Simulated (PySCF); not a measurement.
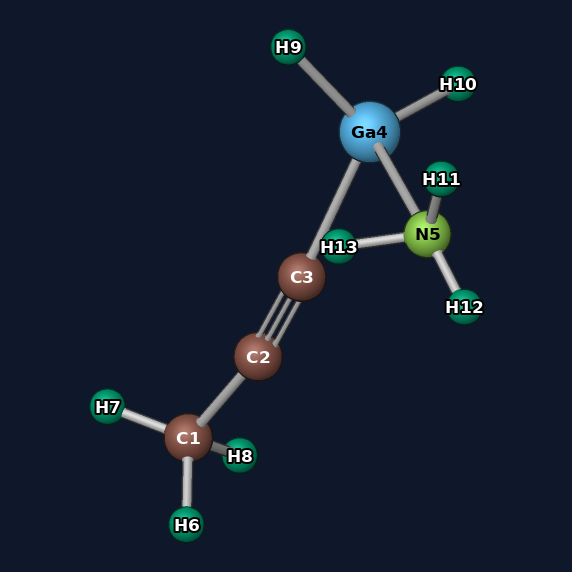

The questions are on isotropic NMR shieldings of the C atoms. Geometry: a frame of a GFN2-xTB molecular-dynamics simulation, not a minimum. Level of theory: GIAO PBE0/pcSseg-1 NMR shielding, non-relativistic, gas phase (PySCF 2.14.0).

List the isotropic NMR shieldings of the C atoms.

| atom | σ (ppm) |
| --- | --- |
| C1 | 178.6 |
| C2 | 65.5 |
| C3 | 79.0 |

The PBE0/pcSseg-1 NMR shielding run behind this (13 atoms in its input) took 43 s of wall time on one thread (processor not recorded).
